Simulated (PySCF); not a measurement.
## Spin–spin coupling calculation, with input and output: C$_{4}$H$_{9}$NO$_{2}$

System: C$_{4}$H$_{9}$NO$_{2}$.
Method: B3LYP/pcJ-1 indirect spin-spin coupling, non-relativistic, gas phase (PySCF 2.14.0).

The geometry comes from this level: GFN2-xTB. Figures and captions count atoms from 1; the log counts them from 0 in places.

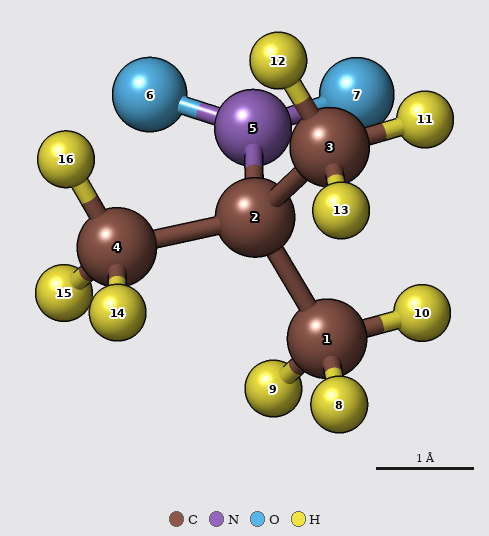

Figure 1. The structure as given in the input (ball-and-stick view, seen at a tilt; atoms are numbered from 1 in the order of the input). Bond lengths as drawn: C–C 1.52 to 1.53 Å, C–H 1.09 Å, C–N 1.50 Å and N–O 1.21 Å.

Input file:
```
{"job": {"kind": "j", "xc": "B3LYP", "basis": "pcJ-1"}, "charge": 0, "multiplicity": 1}
C     -0.826061    -0.638599    -1.080800
C     -0.029717     0.024301     0.041233
C      1.116513     0.861557    -0.522445
C      0.457553    -0.988515     1.063720
N     -0.968027     0.986569     0.708101
O     -1.206836     0.836902     1.880140
O     -1.429644     1.860571     0.013560
H     -0.176663    -1.288373    -1.660949
H     -1.639601    -1.235923    -0.674207
H     -1.243858     0.117947    -1.741200
H      0.727516     1.633969    -1.181786
H      1.677180     1.336586     0.279944
H      1.793221     0.227361    -1.088336
H      1.134108    -1.692131     0.586259
H     -0.376865    -1.540582     1.489485
H      0.983582    -0.492696     1.875871
```

The first line tells a small driver script what to run in PySCF; the rest is the geometry in Å.

Run on 1 CPU thread, shared host.

Command:
```bash
OMP_NUM_THREADS=1 python <driver script> task.json out
```

Output:
```
coarse grid: 13160 points
cycle   1  E = -362.6275457956  dE =  1.147e+00  |g| = 1.241e+00  |ddm| = 3.185e+00
cycle   2  E = -362.0264554379  dE =  6.011e-01  |g| = 2.338e+00  |ddm| = 1.998e+00
cycle   3  E = -362.8947723833  dE = -8.683e-01  |g| = 1.660e-01  |ddm| = 1.345e+00
cycle   4  E = -362.8988114846  dE = -4.039e-03  |g| = 1.083e-01  |ddm| = 1.986e-01
cycle   5  E = -362.9010682521  dE = -2.257e-03  |g| = 4.399e-02  |ddm| = 9.777e-02
cycle   6  E = -362.9013876118  dE = -3.194e-04  |g| = 1.407e-02  |ddm| = 3.506e-02
cycle   7  E = -362.9014230153  dE = -3.540e-05  |g| = 2.999e-03  |ddm| = 1.088e-02
cycle   8  E = -362.9014247798  dE = -1.764e-06  |g| = 4.470e-04  |ddm| = 2.779e-03
final grid: 126592 points
cycle   9  E = -362.9785000607  dE = -1.624e-04  |g| = 8.134e-03  |ddm| = 2.689e-02
cycle  10  E = -362.9784837825  dE =  1.628e-05  |g| = 1.201e-02  |ddm| = 1.332e-02
cycle  11  E = -362.9785123435  dE = -2.856e-05  |g| = 2.096e-03  |ddm| = 8.974e-03
cycle  12  E = -362.9785129677  dE = -6.241e-07  |g| = 8.197e-04  |ddm| = 1.497e-03
cycle  13  E = -362.9785130649  dE = -9.724e-08  |g| = 4.276e-04  |ddm| = 6.654e-04
cycle  14  E = -362.9785130980  dE = -3.311e-08  |g| = 7.069e-05  |ddm| = 3.017e-04
cycle  15  E = -362.9785130989  dE = -9.233e-10  |g| = 1.780e-05  |ddm| = 6.350e-05
```

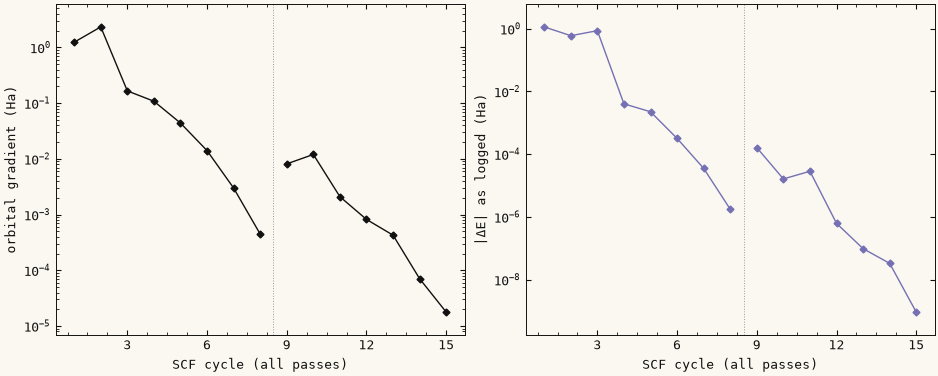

Figure 2. Convergence of the self-consistent field: orbital gradient and size of the energy change against the SCF cycle. The dotted line marks the change from a coarse to the final integration grid. The first 8 cycles use a coarse grid, the final grid takes over at cycle 9, and the field converges after 15 cycles in all.

```
converged SCF energy = -362.9785130989

Indirect spin-spin couplings (Hz)
  i      j    bonds     total        FC       PSO       DSO        SD
  0 C    1 C    1     36.765    37.319    -0.837     0.283         -
  0 C    2 C    2      1.066     1.219    -0.174     0.020         -
  0 C    3 C    2      1.823     2.013    -0.208     0.018         -
  0 C    4 N    2     -0.069    -0.254     0.155    -0.042     0.072
  0 C    5 O    3      0.303     0.127     0.134     0.042         -
  0 C    6 O    3     -1.023    -1.211     0.192    -0.005         -
  0 C    7 H    1    134.395   132.628     0.999     0.768         -
  0 C    8 H    1    133.355   131.615     0.947     0.793         -
  0 C    9 H    1    138.078   136.499     0.763     0.815         -
  0 C   10 H    3      2.427     2.444    -0.087     0.070         -
  0 C   11 H    3      9.176     9.214     0.398    -0.436         -
  0 C   12 H    3      2.482     2.485    -0.057     0.054         -
  0 C   13 H    3      1.443     1.456    -0.053     0.040         -
  0 C   14 H    3      2.749     2.760    -0.082     0.071         -
  0 C   15 H    3      8.600     8.635     0.398    -0.433         -
  1 C    2 C    1     36.927    37.486    -0.841     0.283         -
  1 C    3 C    1     40.526    41.281    -1.040     0.284         -
  1 C    4 N    1     -8.201    -8.317     0.956    -0.179    -0.661
  1 C    5 O    2     -1.295    -2.961     1.651     0.015         -
  1 C    6 O    2     -1.128    -2.838     1.700     0.010         -
  1 C    7 H    2     -1.309    -1.369    -0.032     0.091         -
  1 C    8 H    2     -3.819    -3.740    -0.157     0.077         -
  1 C    9 H    2     -5.125    -5.161    -0.058     0.094         -
  1 C   10 H    2     -5.151    -5.187    -0.058     0.094         -
  1 C   11 H    2     -3.851    -3.771    -0.157     0.077         -
  1 C   12 H    2     -1.271    -1.331    -0.032     0.092         -
  1 C   13 H    2      0.476     0.427    -0.045     0.095         -
  1 C   14 H    2     -5.290    -5.278    -0.092     0.080         -
  1 C   15 H    2     -5.305    -5.287    -0.100     0.082         -
  2 C    3 C    2      1.859     2.050    -0.209     0.018         -
  2 C    4 N    2     -0.066    -0.247     0.153    -0.041     0.069
  2 C    5 O    3      0.301     0.128     0.130     0.043         -
  2 C    6 O    3     -1.054    -1.250     0.202    -0.005         -
  2 C    7 H    3      2.532     2.534    -0.059     0.057         -
  2 C    8 H    3      9.175     9.213     0.397    -0.436         -
  2 C    9 H    3      2.372     2.389    -0.085     0.067         -
  2 C   10 H    1    138.215   136.638     0.762     0.815         -
  2 C   11 H    1    133.308   131.566     0.949     0.793         -
  2 C   12 H    1    134.317   132.548     1.001     0.768         -
  2 C   13 H    3      1.391     1.404    -0.051     0.038         -
  2 C   14 H    3      8.561     8.596     0.398    -0.433         -
  2 C   15 H    3      2.789     2.800    -0.084     0.073         -
  3 C    4 N    2     -0.144    -0.277     0.143    -0.033     0.024
  3 C    5 O    3     -2.317    -2.468     0.174    -0.022         -
  3 C    6 O    3      0.324     0.187     0.073     0.064         -
  3 C    7 H    3      1.040     1.057    -0.034     0.018         -
  3 C    8 H    3      3.127     3.136    -0.093     0.085         -
  3 C    9 H    3      8.488     8.524     0.393    -0.429         -
  3 C   10 H    3      8.505     8.541     0.394    -0.429         -
  3 C   11 H    3      3.066     3.075    -0.091     0.081         -
  3 C   12 H    3      1.066     1.082    -0.037     0.021         -
  3 C   13 H    1    130.882   129.018     1.087     0.777         -
  3 C   14 H    1    137.133   135.446     0.863     0.823         -
  3 C   15 H    1    136.892   135.200     0.870     0.823         -
  4 N    5 O    1    -44.176   -32.091   -11.750     0.066    -0.402
  4 N    6 O    1    -43.980   -32.159   -11.519     0.067    -0.370
  4 N    7 H    3     -5.878    -5.860    -0.119     0.116    -0.015
  4 N    8 H    3     -0.911    -0.895     0.062    -0.122     0.045
  4 N    9 H    3     -1.103    -1.222     0.202    -0.112     0.029
  4 N   10 H    3     -1.043    -1.169     0.205    -0.108     0.029
  4 N   11 H    3     -0.937    -0.921     0.062    -0.123     0.044
  4 N   12 H    3     -5.880    -5.863    -0.118     0.116    -0.015
  4 N   13 H    3     -5.911    -5.923    -0.094     0.120    -0.014
  4 N   14 H    3     -0.662    -0.796     0.186    -0.081     0.028
  4 N   15 H    3     -0.656    -0.783     0.180    -0.081     0.028
  5 O    9 H    4      0.306     0.121    -0.040     0.225         -
  5 O   10 H    4      0.318     0.122    -0.032     0.229         -
  5 O   13 H    4     -1.209    -1.239    -0.184     0.214         -
  5 O   14 H    4     -0.499    -0.560     0.213    -0.152         -
  5 O   15 H    4     -0.471    -0.528     0.203    -0.146         -
  6 O    7 H    4     -0.321    -0.369    -0.151     0.200         -
  6 O    9 H    4     -0.270    -0.271     0.212    -0.212         -
  6 O   10 H    4     -0.267    -0.275     0.221    -0.212         -
  6 O   12 H    4     -0.333    -0.383    -0.150     0.200         -
  6 O   13 H    4     -0.203    -0.277    -0.180     0.254         -
  6 O   14 H    4      0.264     0.040    -0.007     0.230         -
  6 O   15 H    4      0.246     0.033    -0.015     0.228         -
  7 H    8 H    2    -14.146   -14.283     2.456    -2.320         -
  7 H    9 H    2    -14.409   -14.547     2.411    -2.274         -
  7 H   10 H    4     -0.366    -0.279     0.302    -0.389         -
  7 H   13 H    4      0.289     0.277    -1.216     1.227         -
  7 H   14 H    4     -0.321    -0.223     0.429    -0.527         -
  7 H   15 H    4      0.162     0.236     1.452    -1.526         -
  8 H    9 H    2    -13.433   -13.570     2.312    -2.176         -
  8 H   10 H    4     -0.151    -0.076     1.473    -1.548         -
  8 H   11 H    4      3.990     4.054     1.829    -1.893         -
  8 H   13 H    4     -0.319    -0.225     0.266    -0.361         -
  9 H   11 H    4     -0.170    -0.095     1.469    -1.544         -
  9 H   12 H    4     -0.363    -0.275     0.329    -0.417         -
  9 H   13 H    4      0.351     0.419     1.472    -1.540         -
  9 H   15 H    4      4.275     4.347     1.812    -1.884         -
 10 H   11 H    2    -13.454   -13.590     2.313    -2.176         -
 10 H   12 H    2    -14.392   -14.530     2.415    -2.277         -
 10 H   13 H    4      0.338     0.407     1.467    -1.536         -
 10 H   14 H    4      4.290     4.362     1.812    -1.883         -
 11 H   12 H    2    -14.151   -14.288     2.457    -2.320         -
 11 H   13 H    4     -0.318    -0.222     0.290    -0.386         -
 12 H   13 H    4      0.303     0.290    -1.220     1.232         -
 12 H   14 H    4      0.197     0.271     1.454    -1.527         -
 12 H   15 H    4     -0.324    -0.225     0.407    -0.505         -
 13 H   14 H    2    -13.975   -14.121     2.441    -2.295         -
 13 H   15 H    2    -13.894   -14.041     2.449    -2.303         -
 14 H   15 H    2    -14.254   -14.411     2.232    -2.075         -
```

Summary:

| quantity | value |
| --- | --- |
| outcome | converged |
| total energy | −362.978513 hartree |
| HOMO | −8.14 eV |
| LUMO | −1.83 eV |
| dipole moment | 3.70 D |
| wall time | 79 s |
| peak memory | 1.2 GiB |
